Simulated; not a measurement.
A series of calculations on C₃H₉FOSi

## 1. Relaxation

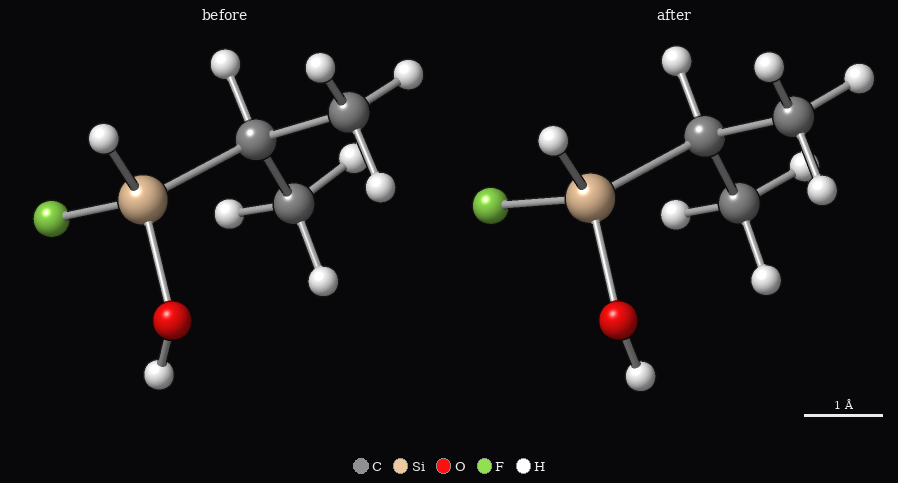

The structure of C3H9FOSi before (left) and after (right) a relaxation, at one scale.

Style: ball-and-stick. Shown from a free direction.

The run was meant to prepare an end point of a later path (torsion) calculation, from a guessed geometry; whether the relaxed structure still is that end point isn't judged here.

The calculation used RKS PBE/6-31G. Settings: no spin polarisation; force threshold 0.015 eV/Å; at most 40 steps.

Summarise the run.

Answer. The largest move after the best rigid fit is that of an H atom, 0.42 Å. By element the largest moves are H 0.42 Å, F 0.22 Å, C 0.08 Å, Si 0.04 Å, O 0.04 Å. Near-neighbour distances that change, for instance: F–Si 1.586 → 1.719 Å, C–Si 1.852 → 1.913 Å, C–H 1.065 → 1.105 Å, H–O 0.953 → 0.981 Å. Among the angles between lasting bonds that change: Si–O–H 112.9° → 121.6°, C–C–Si 116.1° → 109.6°, H–C–H 113.9° → 107.8°. Among other motions, groups turn about O–Si by about 30°. The energy falls by 12.6 kcal/mol in 8 accepted moves (12 points after the start). Largest force component: 4.4 eV/Å at the start, 0.0049 eV/Å at the end. The line search rejected the trial steps at points 3, 6, 8, 10 of the run, counted from 0. The run took roughly 80 core-seconds on a shared host.

## 2. Relaxation

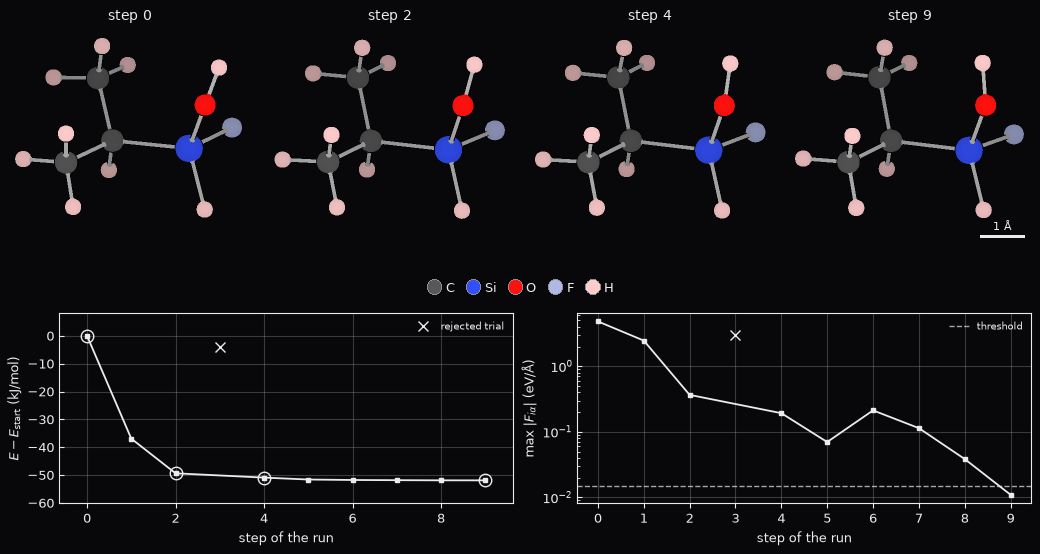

Frames of a relaxation of C3H9FOSi, marked on the history of the run. Style: ball-and-stick. Shown at a tilt.

The run was meant to prepare an end point of a later path (torsion) calculation, from a guessed geometry; whether the relaxed structure still is that end point isn't judged here.

The calculation used RKS PBE/6-31G. Set-up: no spin polarisation; force threshold 0.015 eV/Å; at most 40 steps.

**What happens along the run?**

The largest move after the best rigid fit is that of an H atom, 0.42 Å. By element the largest moves are H 0.42 Å, F 0.23 Å, C 0.09 Å, Si 0.05 Å, O 0.02 Å. Some distances before and after: F–Si 1.586 → 1.719 Å, C–Si 1.852 → 1.913 Å, C–H 1.065 → 1.105 Å, H–O 0.953 → 0.981 Å. Among the angles between lasting bonds that change: Si–O–H 112.9° → 121.6°, C–C–Si 116.1° → 109.6°, H–C–H 113.9° → 107.8°. Among other motions, groups turn about O–Si by about 30°. Over 8 accepted moves (9 points after the start) the energy falls by 51.9 kJ/mol. Largest force component: 4.8 eV/Å at the start, 0.011 eV/Å at the end. The line search rejected the trial step at point 3 of the run, counted from 0. The run took of the order of 60 core-seconds on a shared host. From step 0 to 2: an H atom moves most (0.19 Å), energy −49.3 kJ/mol. From step 2 to 4: an H atom moves most (0.10 Å), energy −1.55 kJ/mol. From step 4 to 9: an H atom moves most (0.18 Å), energy −0.98 kJ/mol.

## 3. Path

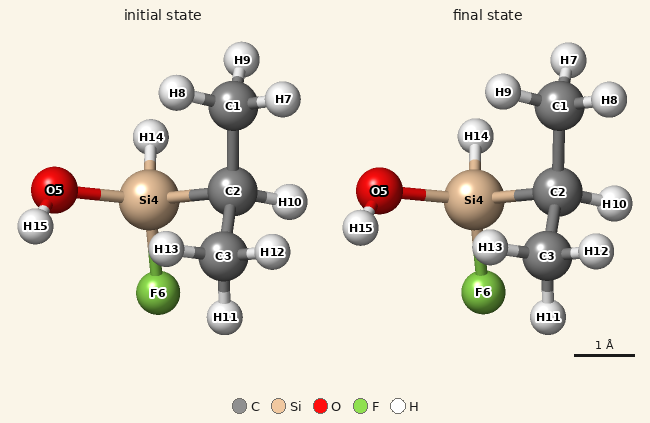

The two relaxed end points of a path for C$_{3}$H$_{9}$FOSi. Style: ball-and-stick. Shown from a free direction.

The calculation used RKS PBE/6-31G.

Set-up: 9 movable images; climbing image; force threshold 0.03 eV/Å; iteration limit 41.

Start:
```xyz
15

C     0.1902   -1.6290   -0.2765
C     0.6134   -0.2108    0.1658
C     0.9281    0.7079   -1.0356
Si   -0.7491    0.5514    1.2714
O    -2.2277    0.8246    0.4157
F    -0.1409    2.0495    1.8544
H     0.9848   -2.0967   -0.8861
H    -0.7288   -1.5928   -0.8889
H    -0.0059   -2.2893    0.5871
H     1.5193   -0.2847    0.8013
H     1.2578    1.7080   -0.7060
H     1.7283    0.2710   -1.6603
H     0.0385    0.8313   -1.6819
H    -1.1671   -0.2918    2.4467
H    -2.2627    1.4005   -0.3778
```

End:
```xyz
15

C     0.2140   -1.6264   -0.2950
C     0.6267   -0.1971    0.1221
C     0.8309    0.7315   -1.0949
Si   -0.6775    0.5233    1.3219
O    -2.2058    0.7981    0.5593
F    -0.0543    2.0162    1.9037
H     0.0940   -2.2925    0.5780
H     0.9794   -2.0710   -0.9568
H    -0.7438   -1.6156   -0.8459
H     1.5759   -0.2462    0.6935
H     1.1584    1.7394   -0.7868
H     1.5954    0.3167   -1.7768
H    -0.1054    0.8328   -1.6756
H    -1.0159   -0.3542    2.4978
H    -2.2939    1.3941   -0.2151
```

> What barrier does the band find between them, and by what path?

The barrier is about 3.27 kcal/mol in both directions, with image 5 at the top; the ends have the same energy. The motion is a rotation about the C1–C2 bond by about 120°. No bond forms or breaks between the ends. The band converged in 10 iterations. The largest component of the band force went from 5.9 to 0.023 eV/Å. The climbing image converged on the top of the path. Its vibrational analysis gives one imaginary mode (237i cm⁻¹), as a transition state must have.

Energies of the converged images:

| image | path (Å) | E (kcal/mol) |
| --- | --- | --- |
| 0 | 0.00 | 0.00 |
| 1 | 0.39 | 0.18 |
| 2 | 0.78 | 0.90 |
| 3 | 1.17 | 1.96 |
| 4 | 1.56 | 2.89 |
| 5 | 1.95 | 3.27 |
| 6 | 2.34 | 2.88 |
| 7 | 2.74 | 1.90 |
| 8 | 3.13 | 0.81 |
| 9 | 3.52 | 0.13 |
| 10 | 3.92 | 0.00 |

The geometry at the top of the path:

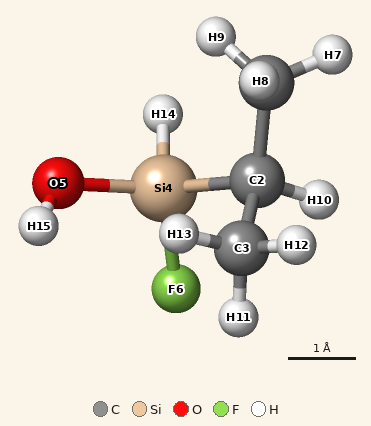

The run took roughly 8 core-minutes on a shared host.
